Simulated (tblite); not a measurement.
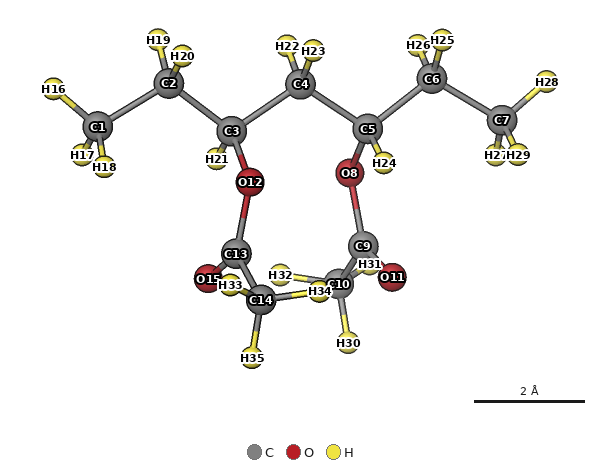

*The starting structure (ball-and-stick view, seen at a tilt; atoms are numbered from 1 in the order of the input).*

Bond lengths as drawn: C–C 1.50 to 1.55 Å, C–H 1.08 to 1.11 Å and C–O 1.22 to 1.44 Å.

## C11H20O4: geometry relaxation (part 1 of 2)

The run: geometry relaxation of C11H20O4. Method and program: GFN2-xTB geometry optimisation, gas phase (tblite 0.8.0).

Input file:
```
{"job": {"xc": "GFN2-xTB", "basis": "xTB", "kind": "relax"}, "charge": 0, "multiplicity": 1}
C      2.841700    -1.919300     1.917000
C      1.814400    -0.824800     2.238500
C      0.912200    -0.499200     1.065400
C     -0.153100     0.550300     1.470700
C     -1.046500     0.999100     0.321000
C     -2.140400     1.955100     0.818900
C     -2.999400     2.512500    -0.306700
O     -1.670700    -0.158200    -0.251000
C     -1.546800    -0.336000    -1.600500
C     -2.210700    -1.615800    -2.010800
O     -0.997600     0.436200    -2.372500
O      1.697500     0.068900     0.006800
C      1.825600    -0.667100    -1.121700
C      2.635900     0.089800    -2.146900
O      1.367800    -1.778800    -1.310200
H      3.423500    -2.158400     2.817600
H      2.333800    -2.827400     1.586900
H      3.522900    -1.598700     1.133600
H      1.214100    -1.155000     3.107500
H      2.374500     0.069100     2.564600
H      0.385600    -1.403800     0.747600
H     -0.775400     0.107000     2.271400
H      0.351500     1.433400     1.913100
H     -0.430100     1.523300    -0.418900
H     -1.671900     2.798200     1.359900
H     -2.799500     1.430700     1.534900
H     -3.557500     1.718300    -0.804900
H     -3.725800     3.226000     0.101600
H     -2.387400     3.028500    -1.050200
H     -2.071300    -1.757800    -3.083800
H     -3.269900    -1.569900    -1.797200
H     -1.743100    -2.451800    -1.490900
H      3.638800     0.267500    -1.763100
H      2.139800     1.034600    -2.367500
H      2.706000    -0.494000    -3.067600
```

The first line tells a small driver script what to run in tblite; the rest is the geometry in Å.

Machine: 1 CPU thread, shared host.

Run as:
```bash
OMP_NUM_THREADS=1 python <driver script> task.json out
```

What the program printed:
```
step      E/eV     max force
  0   -1362.39588    1.804
  1   -1362.49220    1.698
  2   -1362.52256    0.662
  3   -1362.53291    0.184
  4   -1362.53808    0.148
  5   -1362.54255    0.214
  6   -1362.54654    0.227
  7   -1362.54909    0.180
  8   -1362.55094    0.082
  9   -1362.55252    0.098
 10   -1362.55400    0.078
 11   -1362.55531    0.057
 12   -1362.55630    0.046
 13   -1362.55694    0.048
 14   -1362.55742    0.039
 15   -1362.55742    0.039
 16   -1362.55765    0.039
 17   -1362.55812    0.052
 18   -1362.55837    0.040
 19   -1362.55903    0.094
 20   -1362.55968    0.091
 21   -1362.56029    0.053
 22   -1362.56097    0.051
 23   -1362.56182    0.080
 24   -1362.56283    0.127
 25   -1362.56382    0.110
 26   -1362.56487    0.079
 27   -1362.56630    0.083
 28   -1362.56819    0.157
 29   -1362.57020    0.171
 30   -1362.57164    0.097
 31   -1362.57256    0.057
 32   -1362.57343    0.096
 33   -1362.57451    0.109
 34   -1362.57570    0.094
 35   -1362.57665    0.050
 36   -1362.57735    0.062
 37   -1362.57799    0.070
 38   -1362.57866    0.068
 39   -1362.57934    0.058
 40   -1362.58005    0.068
 41   -1362.58097    0.104
 42   -1362.58229    0.111
 43   -1362.58410    0.093
 44   -1362.58617    0.110
 45   -1362.58830    0.091
 46   -1362.59020    0.118
 47   -1362.59231    0.104
 48   -1362.59439    0.085
 49   -1362.59686    0.077
 50   -1362.59823    0.079
 51   -1362.60023    0.070
 52   -1362.60216    0.088
 53   -1362.60470    0.119
 54   -1362.60801    0.127
 55   -1362.61105    0.109
 56   -1362.61330    0.093
 57   -1362.61578    0.108
 58   -1362.61834    0.131
 59   -1362.62029    0.113
 60   -1362.62191    0.064
 61   -1362.62292    0.056
 62   -1362.62389    0.058
 63   -1362.62465    0.066
 64   -1362.62531    0.050
 65   -1362.62583    0.036
 66   -1362.62622    0.040
 67   -1362.62648    0.035
 68   -1362.62673    0.035
 69   -1362.62701    0.034
 70   -1362.62734    0.033
 71   -1362.62753    0.027
 72   -1362.62775    0.031
 73   -1362.62802    0.035
 74   -1362.62844    0.044
 75   -1362.62903    0.053
 76   -1362.62977    0.055
 77   -1362.63054    0.053
 78   -1362.63129    0.050
 79   -1362.63193    0.048
 80   -1362.63247    0.046
 81   -1362.63297    0.035
 82   -1362.63335    0.042
 83   -1362.63354    0.022
 84   -1362.63364    0.036
 85   -1362.63372    0.025
 86   -1362.63381    0.020
 87   -1362.63391    0.024
 88   -1362.63397    0.020
 89   -1362.63402    0.031
 90   -1362.63406    0.017
 91   -1362.63411    0.017
 92   -1362.63417    0.016
 93   -1362.63422    0.022
 94   -1362.63427    0.013
 95   -1362.63431    0.011
 96   -1362.63436    0.011
 97   -1362.63439    0.011
 98   -1362.63443    0.011
 99   -1362.63447    0.011
100   -1362.63451    0.010
101   -1362.63454    0.010
102   -1362.63457    0.009
103   -1362.63460    0.009
104   -1362.63462    0.009
105   -1362.63464    0.008
106   -1362.63465    0.007
107   -1362.63467    0.007
108   -1362.63469    0.008
109   -1362.63471    0.010
110   -1362.63474    0.012
111   -1362.63477    0.013
112   -1362.63480    0.012
113   -1362.63484    0.013
114   -1362.63488    0.016
115   -1362.63494    0.017
116   -1362.63499    0.013
117   -1362.63505    0.013
118   -1362.63509    0.013
119   -1362.63512    0.009
120   -1362.63514    0.007
121   -1362.63515    0.007
122   -1362.63517    0.008
123   -1362.63518    0.007
124   -1362.63519    0.005
125   -1362.63520    0.004
```

Trajectory as extended XYZ (Å, eV, eV/Å), 12 frames, from step=0 to step=125:
```
35
Properties=species:S:1:pos:R:3:forces:R:3 step=0 energy=-1362.39588
C     2.8417   -1.9193    1.9170   -0.1680  -0.1190   0.2670
C     1.8144   -0.8248    2.2385    0.6510  -0.1980   0.8570
C     0.9122   -0.4992    1.0654   -0.4360   0.7850   0.2540
C    -0.1531    0.5503    1.4707    0.2540  -0.0780   0.8530
C    -1.0465    0.9991    0.3210   -0.2470   0.1610   0.2550
C    -2.1404    1.9551    0.8189   -0.1540   0.2100   0.4570
C    -2.9994    2.5125   -0.3067   -0.2120   0.2030  -0.0930
O    -1.6707   -0.1582   -0.2510    0.5230   0.2940  -1.2690
C    -1.5468   -0.3360   -1.6005    0.4350   0.9000  -0.1460
C    -2.2107   -1.6158   -2.0108    0.2990  -0.1260  -0.4180
O    -0.9976    0.4362   -2.3725   -0.6520  -0.9240   1.4050
O     1.6975    0.0689    0.0068   -0.3060  -1.0360  -0.5580
C     1.8256   -0.6671   -1.1217   -0.1840  -0.4850  -0.1930
C     2.6359    0.0898   -2.1469   -0.0650  -0.1620  -0.1560
O     1.3678   -1.7788   -1.3102    0.3010   1.1960   0.5600
H     3.4235   -2.1584    2.8176   -0.1510   0.0970  -0.3160
H     2.3338   -2.8274    1.5869    0.0850   0.1030   0.0030
H     3.5229   -1.5987    1.1336   -0.0160   0.0070   0.0120
H     1.2141   -1.1550    3.1075    0.0790   0.1380  -0.4660
H     2.3745    0.0691    2.5646   -0.3010  -0.1400  -0.2400
H     0.3856   -1.4038    0.7476    0.1890  -0.0270  -0.3420
H    -0.7754    0.1070    2.2714    0.2010   0.1110  -0.3770
H     0.3515    1.4334    1.9131   -0.1970  -0.3860  -0.3590
H    -0.4301    1.5233   -0.4189   -0.1160  -0.2010  -0.2210
H    -1.6719    2.7982    1.3599   -0.0600  -0.3900  -0.2210
H    -2.7995    1.4307    1.5349    0.3370   0.0730  -0.2480
H    -3.5575    1.7183   -0.8049    0.1180   0.0660   0.0250
H    -3.7258    3.2260    0.1016    0.1930  -0.1650  -0.1250
H    -2.3874    3.0285   -1.0502   -0.0850  -0.1080   0.1050
H    -2.0713   -1.7578   -3.0838   -0.0100   0.0470   0.1100
H    -3.2699   -1.5699   -1.7972   -0.1170  -0.0770   0.1920
H    -1.7431   -2.4518   -1.4909   -0.1560   0.1040   0.0650
H     3.6388    0.2675   -1.7631   -0.0970   0.1300   0.0230
H     2.1398    1.0346   -2.3675    0.1230  -0.0480   0.1010
H     2.7060   -0.4940   -3.0676   -0.0590   0.0440   0.2020
35
Properties=species:S:1:pos:R:3:forces:R:3 step=11 energy=-1362.55531
C     2.8341   -1.9190    1.9191   -0.0150  -0.0030  -0.0170
C     1.8245   -0.8242    2.2478    0.0170  -0.0020   0.0080
C     0.9050   -0.4848    1.0684    0.0140  -0.0200   0.0520
C    -0.1516    0.5459    1.4812   -0.0020  -0.0060   0.0070
C    -1.0489    0.9983    0.3243    0.0030   0.0490   0.0250
C    -2.1407    1.9523    0.8227   -0.0150   0.0050  -0.0100
C    -2.9998    2.5117   -0.3067    0.0090  -0.0100  -0.0060
O    -1.6521   -0.1585   -0.2665    0.0110   0.0480   0.0270
C    -1.5341   -0.3254   -1.5882    0.0200   0.0220  -0.0020
C    -2.1978   -1.6047   -2.0161   -0.0060  -0.0360  -0.0180
O    -0.9760    0.4490   -2.3204    0.0140  -0.0310   0.0140
O     1.6810    0.0596   -0.0053   -0.0170  -0.0220   0.0390
C     1.8112   -0.6669   -1.1208   -0.0220   0.0220   0.0110
C     2.6243    0.0802   -2.1408    0.0110   0.0160  -0.0260
O     1.3403   -1.7628   -1.2735   -0.0310  -0.0100  -0.0050
H     3.4263   -2.1639    2.7987   -0.0230   0.0310  -0.0190
H     2.3270   -2.8206    1.5838   -0.0150   0.0030  -0.0140
H     3.5108   -1.5954    1.1313   -0.0170   0.0030  -0.0050
H     1.1993   -1.1437    3.0837   -0.0050   0.0070  -0.0230
H     2.3546    0.0824    2.5459    0.0000   0.0140  -0.0030
H     0.4191   -1.4003    0.7050    0.0030   0.0430  -0.0060
H    -0.7740    0.1037    2.2596   -0.0050  -0.0180   0.0060
H     0.3487    1.4248    1.8899    0.0060   0.0000  -0.0160
H    -0.4459    1.4982   -0.4450   -0.0080  -0.0330   0.0010
H    -1.6558    2.7744    1.3534   -0.0020  -0.0330  -0.0120
H    -2.7730    1.4127    1.5309    0.0000   0.0070  -0.0010
H    -3.5444    1.7147   -0.8082    0.0240  -0.0060   0.0000
H    -3.7236    3.2228    0.0865    0.0220  -0.0240   0.0090
H    -2.3830    3.0200   -1.0447    0.0120  -0.0190   0.0100
H    -2.0674   -1.7441   -3.0832    0.0090   0.0080  -0.0440
H    -3.2561   -1.5759   -1.7708   -0.0180   0.0380   0.0200
H    -1.7492   -2.4357   -1.4797    0.0540  -0.0140   0.0090
H     3.6166    0.2835   -1.7478    0.0220  -0.0110   0.0360
H     2.1430    1.0306   -2.3522   -0.0510   0.0130  -0.0180
H     2.6960   -0.5062   -3.0498    0.0010  -0.0290  -0.0290
35
Properties=species:S:1:pos:R:3:forces:R:3 step=22 energy=-1362.56097
C     2.8246   -1.9156    1.9100    0.0170  -0.0020  -0.0040
C     1.8236   -0.8202    2.2512   -0.0110   0.0000  -0.0100
C     0.9028   -0.4805    1.0771   -0.0110   0.0000  -0.0390
C    -0.1531    0.5484    1.4905    0.0100   0.0010  -0.0080
C    -1.0473    1.0006    0.3321    0.0080  -0.0310  -0.0130
C    -2.1399    1.9518    0.8262    0.0100  -0.0130   0.0080
C    -2.9911    2.5036   -0.3089    0.0020   0.0050  -0.0120
O    -1.6517   -0.1521   -0.2660   -0.0070  -0.0340   0.0050
C    -1.5181   -0.3281   -1.5865    0.0060  -0.0220   0.0290
C    -2.1880   -1.6050   -2.0190    0.0150   0.0140   0.0140
O    -0.9441    0.4364   -2.3160    0.0330   0.0120   0.0110
O     1.6801    0.0553    0.0000    0.0050   0.0330  -0.0170
C     1.7944   -0.6647   -1.1227   -0.0100   0.0270  -0.0030
C     2.6150    0.0782   -2.1437   -0.0130  -0.0030   0.0060
O     1.3078   -1.7532   -1.2809   -0.0220   0.0180   0.0090
H     3.4203   -2.1548    2.7869    0.0240  -0.0400  -0.0030
H     2.3139   -2.8147    1.5739   -0.0120  -0.0040   0.0170
H     3.4948   -1.5914    1.1182    0.0120   0.0140  -0.0230
H     1.2006   -1.1427    3.0865   -0.0080   0.0140   0.0140
H     2.3578    0.0848    2.5478   -0.0110   0.0000   0.0020
H     0.4094   -1.3888    0.7126   -0.0040  -0.0510  -0.0050
H    -0.7731    0.1008    2.2688    0.0030   0.0260  -0.0090
H     0.3487    1.4282    1.8948   -0.0130   0.0050   0.0160
H    -0.4405    1.4937   -0.4371    0.0090   0.0270  -0.0020
H    -1.6577    2.7738    1.3569    0.0090   0.0070   0.0060
H    -2.7773    1.4158    1.5315    0.0080  -0.0220   0.0170
H    -3.5260    1.7026   -0.8128   -0.0140  -0.0090   0.0010
H    -3.7162    3.2108    0.0853   -0.0250   0.0100  -0.0370
H    -2.3692    3.0091   -1.0430    0.0120   0.0260  -0.0120
H    -2.0676   -1.7350   -3.0901   -0.0100   0.0160   0.0190
H    -3.2429   -1.5733   -1.7569    0.0090   0.0070  -0.0040
H    -1.7304   -2.4396   -1.4939    0.0300   0.0070  -0.0120
H     3.6027    0.2902   -1.7410   -0.0160  -0.0070   0.0140
H     2.1282    1.0234   -2.3707   -0.0310  -0.0140   0.0030
H     2.6979   -0.5151   -3.0487   -0.0020  -0.0170   0.0210
35
Properties=species:S:1:pos:R:3:forces:R:3 step=34 energy=-1362.57570
C     2.8124   -1.9154    1.8849    0.0130  -0.0120  -0.0190
C     1.8253   -0.8165    2.2582    0.0070  -0.0160  -0.0280
C     0.8916   -0.4730    1.0951    0.0320  -0.0670   0.0000
C    -0.1558    0.5575    1.5151   -0.0040   0.0030  -0.0140
C    -1.0412    1.0074    0.3529    0.0030   0.0200  -0.0350
C    -2.1431    1.9537    0.8335   -0.0040  -0.0080  -0.0270
C    -2.9746    2.4888   -0.3258    0.0100  -0.0020  -0.0100
O    -1.6358   -0.1443   -0.2558   -0.0250   0.0050   0.0190
C    -1.4434   -0.3367   -1.5660   -0.0530  -0.0750   0.0220
C    -2.1361   -1.5942   -2.0195    0.0110   0.0060  -0.0020
O    -0.8093    0.4019   -2.2714    0.0100   0.0500  -0.0320
O     1.6623    0.0549    0.0100    0.0040   0.0190   0.0090
C     1.7179   -0.6487   -1.1269    0.0220  -0.0310  -0.0040
C     2.5631    0.0660   -2.1461   -0.0090   0.0000  -0.0160
O     1.1721   -1.7084   -1.2935    0.0310   0.0380   0.0170
H     3.4411   -2.1746    2.7332   -0.0190   0.0170   0.0120
H     2.2819   -2.8068    1.5584   -0.0010  -0.0130   0.0130
H     3.4546   -1.5878    1.0707    0.0110   0.0040  -0.0020
H     1.2109   -1.1374    3.1007    0.0180   0.0010   0.0070
H     2.3646    0.0874    2.5472    0.0170  -0.0090   0.0140
H     0.3962   -1.3839    0.7375   -0.0240  -0.0180   0.0010
H    -0.7812    0.1170    2.2902   -0.0190  -0.0330   0.0440
H     0.3482    1.4330    1.9220    0.0160   0.0540   0.0190
H    -0.4292    1.5067   -0.4077    0.0220   0.0210  -0.0190
H    -1.6692    2.7793    1.3672   -0.0270   0.0000  -0.0090
H    -2.7818    1.4114    1.5325   -0.0310   0.0130   0.0090
H    -3.4795    1.6735   -0.8391   -0.0110   0.0090   0.0080
H    -3.7255    3.1896    0.0310    0.0100  -0.0120   0.0100
H    -2.3358    2.9966   -1.0446   -0.0080   0.0220  -0.0080
H    -2.0701   -1.6751   -3.1007   -0.0130   0.0080   0.0360
H    -3.1755   -1.5831   -1.6969    0.0580   0.0020  -0.0120
H    -1.6415   -2.4494   -1.5624    0.0180   0.0450  -0.0230
H     3.5257    0.3311   -1.7127   -0.0570  -0.0110  -0.0120
H     2.0528    0.9807   -2.4417   -0.0150  -0.0380   0.0070
H     2.6967   -0.5687   -3.0170    0.0060   0.0070   0.0250
35
Properties=species:S:1:pos:R:3:forces:R:3 step=45 energy=-1362.58830
C     2.8187   -1.9363    1.8692    0.0130   0.0010   0.0060
C     1.8392   -0.8329    2.2578    0.0360  -0.0140   0.0010
C     0.8843   -0.4751    1.1155   -0.0030  -0.0230   0.0140
C    -0.1590    0.5656    1.5380    0.0190   0.0030   0.0200
C    -1.0374    1.0227    0.3683    0.0040   0.0150   0.0010
C    -2.1553    1.9669    0.8193   -0.0270  -0.0250   0.0070
C    -2.9772    2.4944   -0.3531    0.0150   0.0100   0.0220
O    -1.6205   -0.1301   -0.2489   -0.0140   0.0420  -0.0280
C    -1.4106   -0.3113   -1.5578    0.0250   0.0160  -0.0160
C    -2.0763   -1.5753   -2.0242    0.0150   0.0200  -0.0150
O    -0.7706    0.4394   -2.2479   -0.0560  -0.0150  -0.0080
O     1.6456    0.0449    0.0208   -0.0210  -0.0190   0.0020
C     1.6812   -0.6668   -1.1112    0.0560   0.0020   0.0120
C     2.5035    0.0456   -2.1475   -0.0110  -0.0280  -0.0180
O     1.1319   -1.7268   -1.2625    0.0110  -0.0040   0.0140
H     3.4572   -2.1793    2.7156   -0.0060  -0.0130  -0.0080
H     2.2909   -2.8369    1.5617   -0.0160   0.0360   0.0080
H     3.4537   -1.6156    1.0464   -0.0220   0.0040  -0.0080
H     1.2514   -1.1593    3.1181   -0.0170   0.0630  -0.0370
H     2.3997    0.0628    2.5340   -0.0410   0.0020   0.0310
H     0.3753   -1.3812    0.7647   -0.0210  -0.0250   0.0030
H    -0.7807    0.1192    2.3153   -0.0280   0.0380  -0.0150
H     0.3439    1.4442    1.9426    0.0260  -0.0090   0.0320
H    -0.4160    1.5266   -0.3827    0.0220  -0.0080  -0.0050
H    -1.7090    2.8032    1.3621    0.0030  -0.0630  -0.0220
H    -2.8117    1.4214    1.4994    0.0060   0.0080   0.0490
H    -3.4718    1.6766   -0.8749    0.0280   0.0400   0.0250
H    -3.7373    3.1828    0.0105   -0.0060  -0.0210  -0.0280
H    -2.3451    3.0222   -1.0642    0.0120  -0.0260   0.0140
H    -2.0797   -1.6118   -3.1088    0.0110   0.0100  -0.0020
H    -3.0914   -1.6220   -1.6362    0.0670  -0.0590   0.0190
H    -1.4990   -2.4151   -1.6390   -0.0550   0.0250  -0.0230
H     3.4347    0.3958   -1.7073   -0.0740   0.0410  -0.0300
H     1.9256    0.8975   -2.5025    0.0440  -0.0180   0.0030
H     2.7003   -0.6237   -2.9782    0.0060  -0.0080  -0.0210
```

The GFN2-xTB geometry optimisation behind this (35 atoms in its input) took 1.9 s on one thread of Arm Neoverse V1. The machine was shared with other jobs.
